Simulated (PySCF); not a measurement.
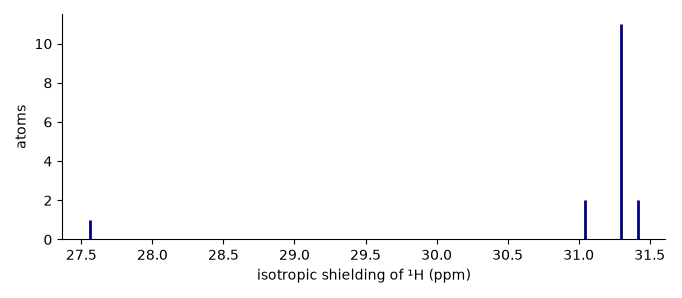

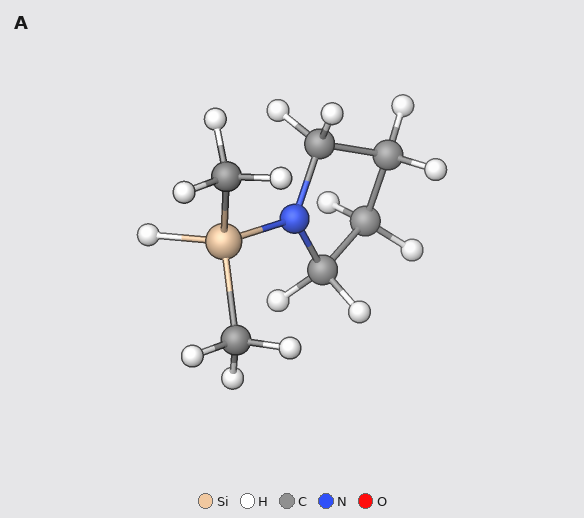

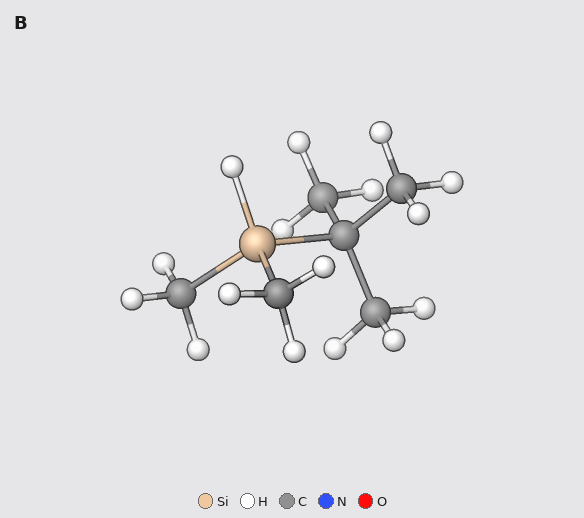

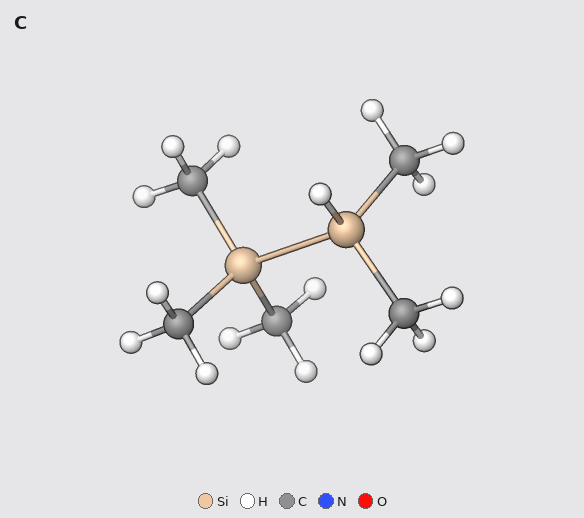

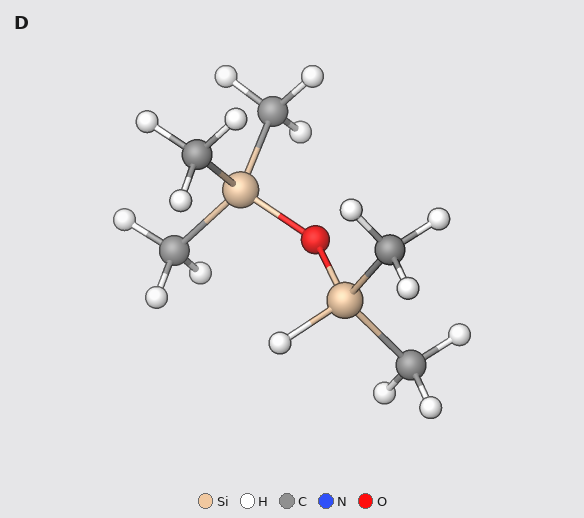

The sticks are computed shieldings of one of the molecules, for one fixed geometry (PBE0-D3(BJ)/def2-SVP) with near-equal lines merged to their mean. Low shielding means a high chemical shift. Method: GIAO B3LYP/pcSseg-1 NMR shielding, non-relativistic, gas phase (PySCF 2.14.0).

> Which molecule gives this pattern?

C, `C[SiH](C)[Si](C)(C)C`. Its 16 H atoms give lines at 27.56, 31.05 (2 atoms), 31.30 (11 atoms), 31.42 (2 atoms) ppm.

Timing: 4 timed runs behind this (B3LYP/pcSseg-1 NMR shielding; inputs of 23 to 24 atoms) needed 14 to 34 s of wall time each, on 2 threads of various AMD EPYC and Intel Xeon processors. The hosts were shared, so the times are rough.
